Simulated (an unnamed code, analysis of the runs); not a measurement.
# linear Zr-Br chain: one bond drawn out, part 5 of 6

Aim: how does the conductance of a linear Zr-Br chain fall as one bond is opened?

unnamed code; DFT PBE, plane waves, PAW; relaxation of a chain's period (the session's first sound run).

So far, conductance of the junction (G₀): step 4 (transmission, stretch of the bond -0.2 Å) 0.935; step 5 (stretch of the bond 0.3 Å) 0.843; step 7 (stretch of the bond 0.7 Å) 0.431; step 8 (stretch of the bond 1.2 Å) 0.129.

## Step 9: Transmission, stretch of the bond 1.8 Å

Level of this step: DFT PBE, plane waves, PAW; transmission of a junction in a chain (unnamed code).

The bond is now opened by 1.8 Å, the other bonds kept.

The cell differs from the one that the last finished run ended in (c 32.581 → 33.181 Å).

The input, input.yaml:

```yaml
crystal:
  lattice:
    - [7.5, 0.0, 0.0]
    - [0.0, 7.5, 0.0]
    - [0.0, 0.0, 33.1808400514]
  atoms:
    - { symbol: Zr, position: [0.5, 0.5, 0.0], spin: 1.3 }
    - { symbol: Br, position: [0.5, 0.5, 0.078812652] }
    - { symbol: Zr, position: [0.5, 0.5, 0.157625304], spin: 1.3 }
    - { symbol: Br, position: [0.5, 0.5, 0.236437956] }
    - { symbol: Zr, position: [0.5, 0.5, 0.315250609], spin: 1.3 }
    - { symbol: Br, position: [0.5, 0.5, 0.394063261] }
    - { symbol: Zr, position: [0.5, 0.5, 0.527124087], spin: 1.3 }
    - { symbol: Br, position: [0.5, 0.5, 0.605936739] }
    - { symbol: Zr, position: [0.5, 0.5, 0.684749391], spin: 1.3 }
    - { symbol: Br, position: [0.5, 0.5, 0.763562044] }
    - { symbol: Zr, position: [0.5, 0.5, 0.842374696], spin: 1.3 }
    - { symbol: Br, position: [0.5, 0.5, 0.921187348] }
magnetization:
  spin_polarized: true
kpoints:
  mp_grid: { grid: [1, 1, 4] }
scf:
  occupations: { method: fermi_dirac, width: 0.05 }
hamiltonian:
  xc: pbe
output:
  transmission:
    e_range: [-2, 2]
    de: 0.035
    kmesh: [1, 1]
    reduced_basis: true
    leads: [[10, 0]]
  dos: { projected: true, e_range: [-4, 3] }
  write_potential: true
  write_density: true
  volumetric_format: npy
  elf: true
```

The run is started by

```sh
> dft run input.yaml --threads 4 --pin off --max-ram 8192MiB --backend cpu --events-out ev --progress --plain --runs-dir out
```

Numbers of over 12 decimals in the logs are rounded to 6 here.

Output:

```text
[...]
Crystal: 12 atoms, lattice volume = 1866.422 Å³
Basis set: ecut = 420 eV, 36567 PW (Γ)
Bands: 74, of which v1, the nominal top of the filled ones, is band 57 counted from 1 (56 counted from 0)
Symmetry: 8 space group operations
[...]
k-points: 3 of 4 (time reversal used)
[...]
Starting moments: Σ|m| = 7.8 μB on 6 of 12 sites
[...]
filled         : 28.8 meV under the level at which it is neutral
    channels       : 2.000000e0 up, 0.000000e0 down
[...]
slowest decay  : 0.2552 /Å at (0.0000, 0.0000)
  junction   : crystal 0 to crystal 0, 2.01 to 29.96 Å
    transmission   : 5.322223e-2 up, 0.000000e0 down
[...]
conductance    : 3.6650e12 S/m² at 300 K (3.6515e12 on every other energy)
[...]
resistance     : 2.6579e-1 Ω µm² beyond half of each lead's own
[key lines of the parts left out:]
SCF converged after 19 iterations (16 of them on 74 bands)
Magnetization: 17.9995 μB (65.9997 up, 48.0003 down)
Free energy (F): -41789.685665 eV
Fermi energy:    -1.101936 eV
```

Wall time 2.7 min (4 threads of Intel Xeon Platinum 8488C (Sapphire Rapids), shared host); peak memory 3.5 GiB.

Table of transmission by energy, zero at the Fermi level:

| energy (eV) | spin up | spin down |
| --- | --- | --- |
| -2.0000 | 0 | 0 |
| -1.7550 | 0 | 0 |
| -1.5100 | 0 | 0 |
| -1.2650 | 0 | 0 |
| -0.9850 | 0.0360 | 0 |
| -0.9500 | 0.274 | 0 |
| -0.7400 | 0 | 0 |
| -0.4950 | 0.0165 | 0 |
| -0.2500 | 0.0414 | 0 |
| -0.0050 | 0.0532 | 0 |
| 0.2400 | 0.0570 | 0 |
| 0.4850 | 0.0577 | 0.0166 |
| 0.7650 | 0.0590 | 0.258 |
| 0.8000 | 0.0590 | 0.473 |
| 1.0100 | 0.0274 | 0.0429 |
| 1.2550 | 0.0212 | 0.0533 |
| 1.5000 | 0.0866 | 0.0595 |
| 1.7450 | 0.160 | 0.109 |

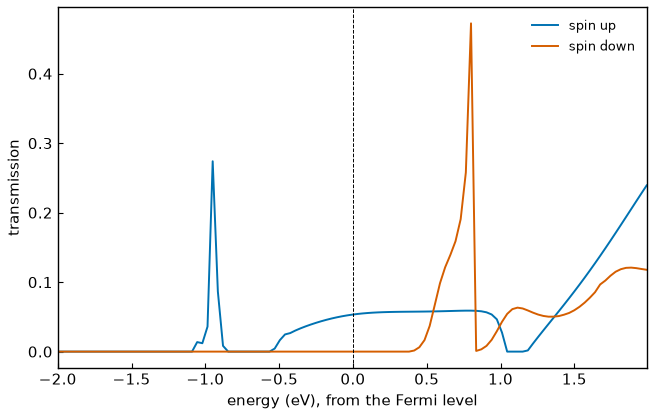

Transmission against energy.

The conductance is 0.0266 G₀, with 2 spin-up and 0 spin-down channels open in the lead. The conductance is 0.21 times that of the last run that gave one. The lead's Hamiltonian steps by 99.1 meV, which the program calls too much for a lead. The largest term of the program's error estimate is 9 %.

## Step 10: Conductance and thermopower from T(E)

This step: Landauer integrals over the computed T(E), interpolated linearly between its energies (analysis of the runs above).

Numbers from this step:

| Property | Result |
| --- | --- |
| conductance at 300 K, interpolated from T(E) | 0.02660 G₀ |
| thermopower at 300 K | -3.991 μV/K |
| Lorenz number over L0 | 0.9898 |

T(E) held rigid; rough near sharp steps of T(E). Conductance at 300 K against shift of the leads' level:

| shift of the leads' level (eV) | conductance at 300 K (G₀) |
| --- | --- |
| -1.0 | 0.0316 |
| -0.8 | 0.00170 |
| -0.6 | 5.2e-4 |
| -0.4 | 0.0145 |
| -0.2 | 0.0222 |
| 0.0 | 0.0266 |
| 0.2 | 0.0283 |
| 0.4 | 0.0304 |
| 0.6 | 0.0800 |
| 0.8 | 0.144 |
| 1.0 | 0.0341 |
| 1.2 | 0.0332 |
| 1.4 | 0.0560 |
| 1.6 | 0.0965 |

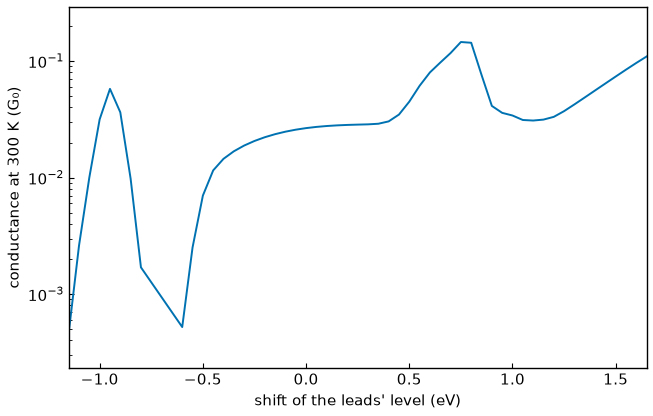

Conductance at 300 K against shift of the leads' level.

T(E) held rigid; rough near sharp steps of T(E). Table of thermopower at 300 K by shift of the leads' level:

| shift of the leads' level (eV) | thermopower at 300 K (μV/K) |
| --- | --- |
| -1.15 | -410 |
| -1.00 | -119 |
| -0.85 | 238 |
| -0.55 | -188 |
| -0.40 | -26.5 |
| -0.20 | -9.80 |
| -0.05 | -5.14 |
| 0.10 | -2.22 |
| 0.25 | -0.880 |
| 0.40 | -13.8 |
| 0.55 | -42.4 |
| 0.70 | -28.9 |
| 0.85 | 102 |
| 1.05 | 7.77 |
| 1.20 | -12.8 |
| 1.35 | -20.2 |
| 1.50 | -20.1 |
| 1.65 | -17.7 |

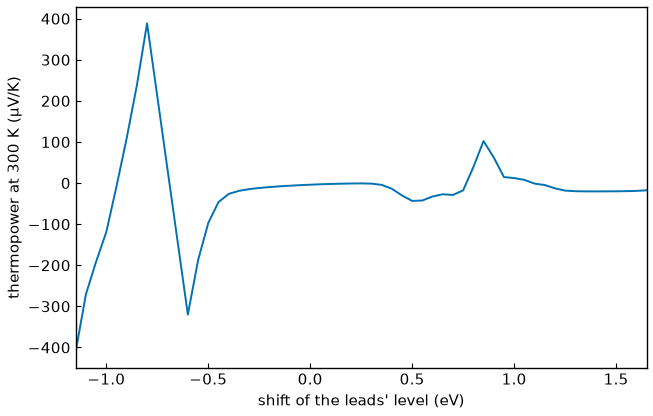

Thermopower at 300 K, plotted against shift of the leads' level.

The two levels move by half the bias each and T(E) is held rigid. The current from the zero-bias T(E) by bias:

| bias (V) | current from the zero-bias T(E) (μA) |
| --- | --- |
| 0.000 | 0 |
| 0.100 | 0.206 |
| 0.200 | 0.410 |
| 0.300 | 0.612 |
| 0.400 | 0.810 |
| 0.500 | 1.00 |
| 0.600 | 1.19 |
| 0.700 | 1.37 |
| 0.800 | 1.55 |
| 0.900 | 1.72 |
| 1.000 | 1.91 |
| 1.100 | 2.13 |
| 1.200 | 2.41 |
| 1.300 | 2.76 |
| 1.400 | 3.17 |
| 1.500 | 3.68 |
| 1.600 | 4.27 |
| 1.700 | 4.71 |
| 1.800 | 5.01 |
| 1.900 | 5.35 |
| 2.000 | 5.67 |

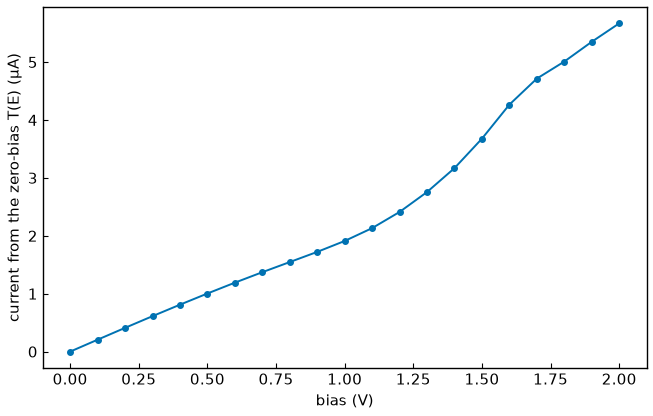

Current from the zero-bias T(E) against bias.

The thermopower is -3.99 μV/K. The Lorenz ratio is 0.99, where the Wiedemann-Franz law gives 1. Moving the level by up to 0.1 eV either way gives -6.5 to -2.2 μV/K.

## Step 11: Transmission between the leads, stretch of the bond 2.5 Å

This step: DFT PBE, plane waves, PAW; transmission of a junction in a chain (unnamed code).

The bond is now opened by 2.5 Å, the other bonds kept.

The cell differs from the one that the last finished run ended in (c 33.181 → 33.881 Å).

The input, input.yaml:

```yaml
crystal:
  lattice:
    - [7.5, 0.0, 0.0]
    - [0.0, 7.5, 0.0]
    - [0.0, 0.0, 33.8808400514]
  atoms:
    - { symbol: Zr, position: [0.5, 0.5, 0.0], spin: 1.3 }
    - { symbol: Br, position: [0.5, 0.5, 0.077184332] }
    - { symbol: Zr, position: [0.5, 0.5, 0.154368664], spin: 1.3 }
    - { symbol: Br, position: [0.5, 0.5, 0.231552996] }
    - { symbol: Zr, position: [0.5, 0.5, 0.308737328], spin: 1.3 }
    - { symbol: Br, position: [0.5, 0.5, 0.38592166] }
    - { symbol: Zr, position: [0.5, 0.5, 0.536894008], spin: 1.3 }
    - { symbol: Br, position: [0.5, 0.5, 0.61407834] }
    - { symbol: Zr, position: [0.5, 0.5, 0.691262672], spin: 1.3 }
    - { symbol: Br, position: [0.5, 0.5, 0.768447004] }
    - { symbol: Zr, position: [0.5, 0.5, 0.845631336], spin: 1.3 }
    - { symbol: Br, position: [0.5, 0.5, 0.922815668] }
magnetization:
  spin_polarized: true
kpoints:
  mp_grid: { grid: [1, 1, 4] }
scf:
  occupations: { method: fermi_dirac, width: 0.05 }
hamiltonian:
  xc: pbe
output:
  transmission:
    e_range: [-2, 2]
    de: 0.035
    kmesh: [1, 1]
    reduced_basis: true
    leads: [[10, 0]]
  dos: { projected: true, e_range: [-4, 3] }
  write_potential: true
  write_density: true
  volumetric_format: npy
```

Output:

```text
[...]
Crystal: 12 atoms, lattice volume = 1905.797 Å³
Basis set: ecut = 420 eV, 37265 PW (Γ)
Bands: 74, of which v1, the nominal top of the filled ones, is band 57 counted from 1 (56 counted from 0)
Symmetry: 8 space group operations
[...]
k-points: 3 of 4 (time reversal used)
[...]
Starting moments: Σ|m| = 7.8 μB on 6 of 12 sites
[...]
filled         : 28.7 meV under the level at which it is neutral
    channels       : 2.000000e0 up, 0.000000e0 down
[...]
slowest decay  : 0.2552 /Å at (0.0000, 0.0000)
  junction   : crystal 0 to crystal 0, 2.01 to 30.66 Å
    transmission   : 8.555203e-3 up, 0.000000e0 down
[...]
conductance    : 5.8994e11 S/m² at 300 K (5.8758e11 on every other energy)
[...]
resistance     : 1.6880e0 Ω µm² beyond half of each lead's own
[key lines of the parts left out:]
SCF converged after 36 iterations (32 of them on 74 bands)
Magnetization: 17.9995 μB (65.9997 up, 48.0003 down)
Free energy (F): -41789.616662 eV
Fermi energy:    -1.160023 eV
```

The job ended after 2.5 min (4 threads; peak memory 3.5 GiB; 8.9 min of CPU time).

Transmission against energy, zero at the Fermi level:

| energy (eV) | spin up | spin down |
| --- | --- | --- |
| -2.000 | 0 | 0 |
| -1.790 | 0 | 0 |
| -1.615 | 0 | 0 |
| -1.405 | 0 | 0 |
| -1.195 | 0 | 0 |
| -0.985 | 0.00932 | 0 |
| -0.950 | 0.0406 | 0 |
| -0.810 | 0 | 0 |
| -0.600 | 0 | 0 |
| -0.390 | 0.00474 | 0 |
| -0.215 | 0.00678 | 0 |
| -0.005 | 0.00856 | 0 |
| 0.205 | 0.00952 | 0 |
| 0.415 | 0.0100 | 3.4e-4 |
| 0.590 | 0.0105 | 0.0234 |
| 0.800 | 0.0114 | 0.121 |
| 0.870 | 0.0116 | 4.6e-4 |
| 1.010 | 0.00680 | 0.00648 |
| 1.185 | 6.0e-4 | 0.00885 |
| 1.395 | 0.0222 | 0.00751 |
| 1.605 | 0.0505 | 0.0119 |
| 1.815 | 0.0895 | 0.0213 |

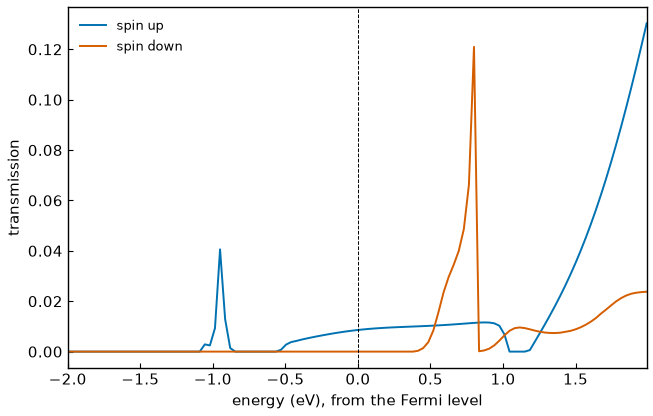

Transmission against energy.

The conductance is 0.00428 G₀, with 2 spin-up and 0 spin-down channels open in the lead. The conductance is 0.16 times that of the last run that gave one. The lead's Hamiltonian steps by 103.1 meV, which the program calls too much for a lead. The largest term of the program's error estimate is 12 %.

## Step 12: Transmission between the leads, stretch of the bond 3.3 Å

The bond is now opened by 3.3 Å, the other bonds kept.

The cell differs from the one that the last finished run ended in (c 33.881 → 34.681 Å).

input.yaml, the sections that differ from step 11:

```yaml
crystal:
  lattice:
    - [7.5, 0.0, 0.0]
    - [0.0, 7.5, 0.0]
    - [0.0, 0.0, 34.6808400514]
  atoms:
    - { symbol: Zr, position: [0.5, 0.5, 0.0], spin: 1.3 }
    - { symbol: Br, position: [0.5, 0.5, 0.075403883] }
    - { symbol: Zr, position: [0.5, 0.5, 0.150807766], spin: 1.3 }
    - { symbol: Br, position: [0.5, 0.5, 0.226211649] }
    - { symbol: Zr, position: [0.5, 0.5, 0.301615532], spin: 1.3 }
    - { symbol: Br, position: [0.5, 0.5, 0.377019415] }
    - { symbol: Zr, position: [0.5, 0.5, 0.547576702], spin: 1.3 }
    - { symbol: Br, position: [0.5, 0.5, 0.622980585] }
    - { symbol: Zr, position: [0.5, 0.5, 0.698384468], spin: 1.3 }
    - { symbol: Br, position: [0.5, 0.5, 0.773788351] }
    - { symbol: Zr, position: [0.5, 0.5, 0.849192234], spin: 1.3 }
    - { symbol: Br, position: [0.5, 0.5, 0.924596117] }
# magnetization, kpoints, scf, hamiltonian, output: as in step 11
```

Output:

```text
[...]
Crystal: 12 atoms, lattice volume = 1950.797 Å³
Basis set: ecut = 420 eV, 38243 PW (Γ)
Bands: 74, of which v1, the nominal top of the filled ones, is band 57 counted from 1 (56 counted from 0)
Symmetry: 8 space group operations
[...]
k-points: 3 of 4 (time reversal used)
[...]
Starting moments: Σ|m| = 7.8 μB on 6 of 12 sites
[...]
filled         : 28.7 meV under the level at which it is neutral
    channels       : 2.000000e0 up, 0.000000e0 down
[...]
slowest decay  : 0.2551 /Å at (0.0000, 0.0000)
  junction   : crystal 0 to crystal 0, 2.01 to 31.46 Å
    transmission   : 1.105255e-3 up, 0.000000e0 down
[...]
conductance    : 7.6391e10 S/m² at 300 K (7.6057e10 on every other energy)
[...]
resistance     : 1.3084e1 Ω µm² beyond half of each lead's own
[key lines of the parts left out:]
SCF converged after 39 iterations (35 of them on 74 bands)
Magnetization: 17.9995 μB (65.9998 up, 48.0002 down)
Free energy (F): -41789.582649 eV
Fermi energy:    -1.221995 eV
```

The job ended after 3.9 min (4 threads; peak memory 3.6 GiB; 14 min of CPU time).

Table of transmission by energy, zero at the Fermi level:

| energy (eV) | spin up | spin down |
| --- | --- | --- |
| -2.000 | 0 | 0 |
| -1.510 | 0 | 0 |
| -0.985 | 0.00173 | 0 |
| -0.495 | 3.9e-4 | 0 |
| -0.005 | 0.00111 | 0 |
| 0.485 | 0.00147 | 7.2e-4 |
| 1.010 | 0.00125 | 7.8e-4 |
| 1.500 | 0.0125 | 0.00109 |

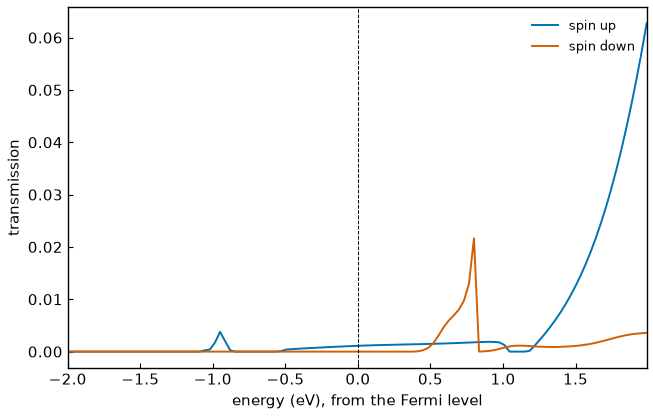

Transmission against energy.

The conductance is 5.5e-4 G₀, with 2 spin-up and 0 spin-down channels open in the lead. The conductance is 0.13 times that of the last run that gave one. The lead's Hamiltonian steps by 104.7 meV, which the program calls too much for a lead. The largest term of the program's error estimate is 17 %.

## Step 13: The open system, stretch of the bond 4.2 Å

The bond is now opened by 4.2 Å, the other bonds kept.

The cell differs from the one that the last finished run ended in (c 34.681 → 35.581 Å).

input.yaml, the sections that differ from step 12:

```yaml
crystal:
  lattice:
    - [7.5, 0.0, 0.0]
    - [0.0, 7.5, 0.0]
    - [0.0, 0.0, 35.5808400514]
  atoms:
    - { symbol: Zr, position: [0.5, 0.5, 0.0], spin: 1.3 }
    - { symbol: Br, position: [0.5, 0.5, 0.073496579] }
    - { symbol: Zr, position: [0.5, 0.5, 0.146993157], spin: 1.3 }
    - { symbol: Br, position: [0.5, 0.5, 0.220489736] }
    - { symbol: Zr, position: [0.5, 0.5, 0.293986314], spin: 1.3 }
    - { symbol: Br, position: [0.5, 0.5, 0.367482893] }
    - { symbol: Zr, position: [0.5, 0.5, 0.559020529], spin: 1.3 }
    - { symbol: Br, position: [0.5, 0.5, 0.632517107] }
    - { symbol: Zr, position: [0.5, 0.5, 0.706013686], spin: 1.3 }
    - { symbol: Br, position: [0.5, 0.5, 0.779510264] }
    - { symbol: Zr, position: [0.5, 0.5, 0.853006843], spin: 1.3 }
    - { symbol: Br, position: [0.5, 0.5, 0.926503421] }
# magnetization, kpoints, scf, hamiltonian, output: as in step 12
```

Output:

```text
[...]
Crystal: 12 atoms, lattice volume = 2001.422 Å³
Basis set: ecut = 420 eV, 39159 PW (Γ)
Bands: 74, of which v1, the nominal top of the filled ones, is band 57 counted from 1 (56 counted from 0)
Symmetry: 8 space group operations
[...]
k-points: 3 of 4 (time reversal used)
[...]
Starting moments: Σ|m| = 7.8 μB on 6 of 12 sites
[...]
filled         : 29.1 meV under the level at which it is neutral
    channels       : 2.000000e0 up, 0.000000e0 down
[...]
slowest decay  : 0.2552 /Å at (0.0000, 0.0000)
  junction   : crystal 0 to crystal 0, 3.22 to 33.58 Å
    transmission   : 1.120483e-4 up, 0.000000e0 down
[...]
conductance    : 7.7499e9 S/m² at 300 K (7.7129e9 on every other energy)
[...]
resistance     : 1.2903e2 Ω µm² beyond half of each lead's own
[key lines of the parts left out:]
SCF converged after 37 iterations (30 of them on 74 bands)
Magnetization: 17.9995 μB (65.9998 up, 48.0002 down)
Free energy (F): -41789.562198 eV
Fermi energy:    -1.288091 eV
```

The job ended after 3.9 min (4 threads; peak memory 3.6 GiB).

Table of transmission by energy, zero at the Fermi level:

| energy (eV) | spin up | spin down |
| --- | --- | --- |
| -2.0000 | 0 | 0 |
| -1.7550 | 0 | 0 |
| -1.5100 | 0 | 0 |
| -1.2650 | 0 | 0 |
| -0.9850 | 2.3e-4 | 0 |
| -0.7400 | 0 | 0 |
| -0.4950 | 5.0e-5 | 0 |
| -0.2500 | 7.6e-5 | 0 |
| -0.0050 | 1.1e-4 | 0 |
| 0.2400 | 1.4e-4 | 0 |
| 0.4850 | 1.7e-4 | 1.3e-4 |
| 0.7650 | 2.1e-4 | 0.00257 |
| 1.0100 | 1.7e-4 | 7.6e-5 |
| 1.2550 | 6.1e-4 | 9.3e-5 |
| 1.5000 | 0.00382 | 1.1e-4 |
| 1.7450 | 0.0107 | 2.7e-4 |

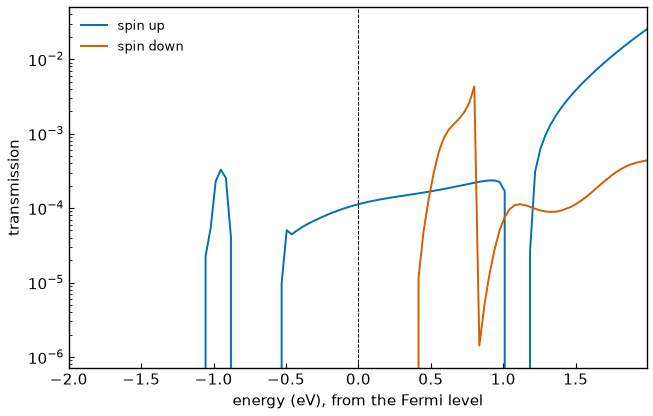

Transmission against energy.

The conductance is 5.6e-5 G₀, with 2 spin-up and 0 spin-down channels open in the lead. The conductance is 0.10 times that of the last run that gave one. The lead's Hamiltonian steps by 105.6 meV, which the program calls too much for a lead. The largest term of the program's error estimate is 20 %.

## Step 14: The series together

Times are for 4 threads of Intel Xeon Platinum 8488C (Sapphire Rapids), shared host. The runs compared:

| no. | stretch of the bond (Å) | conductance at 300 K (G₀) | time | memory (GiB) |
| --- | --- | --- | --- | --- |
| 1 | -0.2 | 0.9347 | 2.6 min | 3.2 |
| 2 | 0.3 | 0.8425 | 2.6 min | 3.3 |
| 3 | 0.7 | 0.4311 | 2.7 min | 3.4 |
| 4 | 1.2 | 0.1295 | 2.8 min | 3.4 |
| 5 | 1.8 | 0.02661 | 2.7 min | 3.5 |
| 6 | 2.5 | 0.004283 | 2.5 min | 3.5 |
| 7 | 3.3 | 5.55e-4 | 3.9 min | 3.6 |
| 8 | 4.2 | 5.63e-5 | 3.9 min | 3.6 |

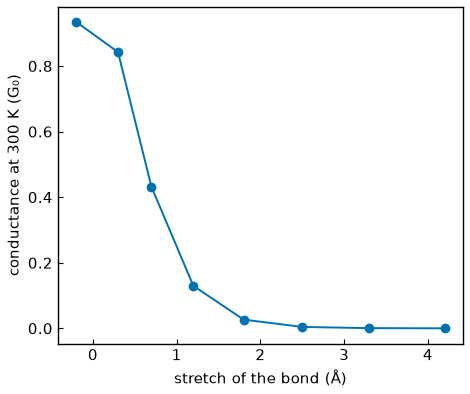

The series as plots.

The runs together, line spin up. Transmission, spin up against energy, zero at the Fermi level:

| energy (eV) | -0.2 | 0.3 | 1.2 | 1.8 | 3.3 | 4.2 |
| --- | --- | --- | --- | --- | --- | --- |
| -2.000 | 0 | 0 | 0 | 0 | 0 | 0 |
| -1.510 | 0 | 0 | 0 | 0 | 0 | 0 |
| -0.985 | 0.718 | 0.693 | 0.125 | 0.0360 | 0.00173 | 2.3e-4 |
| -0.880 | 0.906 | 0.853 | 0.0760 | 0.00828 | 2.6e-4 | 4.1e-5 |
| -0.495 | 2.41 | 1.60 | 0.0838 | 0.0165 | 3.9e-4 | 5.0e-5 |
| -0.005 | 1.86 | 1.68 | 0.259 | 0.0532 | 0.00111 | 1.1e-4 |
| 0.100 | 2.43 | 1.75 | 0.265 | 0.0556 | 0.00121 | 1.2e-4 |
| 0.170 | 1.86 | 1.69 | 0.266 | 0.0565 | 0.00126 | 1.3e-4 |
| 0.485 | 1.84 | 1.67 | 0.259 | 0.0577 | 0.00147 | 1.7e-4 |
| 0.765 | 1.76 | 1.57 | 0.245 | 0.0590 | 0.00173 | 2.1e-4 |
| 1.010 | 0.592 | 0.443 | 0.0786 | 0.0274 | 0.00125 | 1.7e-4 |
| 1.500 | 0.903 | 0.784 | 0.192 | 0.0866 | 0.0125 | 0.00382 |

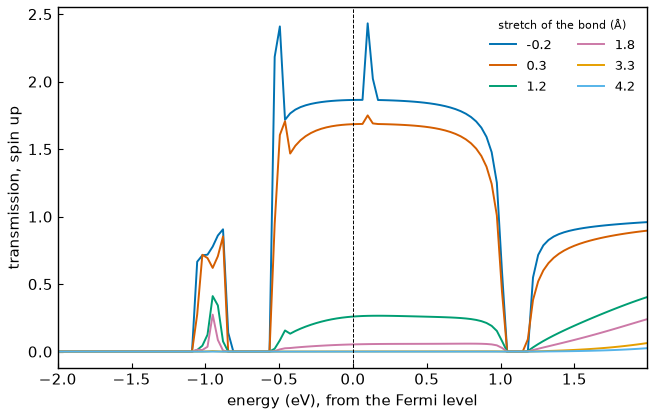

Transmission, spin up against energy.

[end of part 5 of 6]

[Logs are printed without paths, hosts, clocks, repeated set-up lines and the standing remarks that a program may print on its own settings, such as how far it seeks lower states.]

[Hosts, paths, dates, database ids (printed as entryN), source tags and the programs' standing remarks are cut or masked in the printed files.]
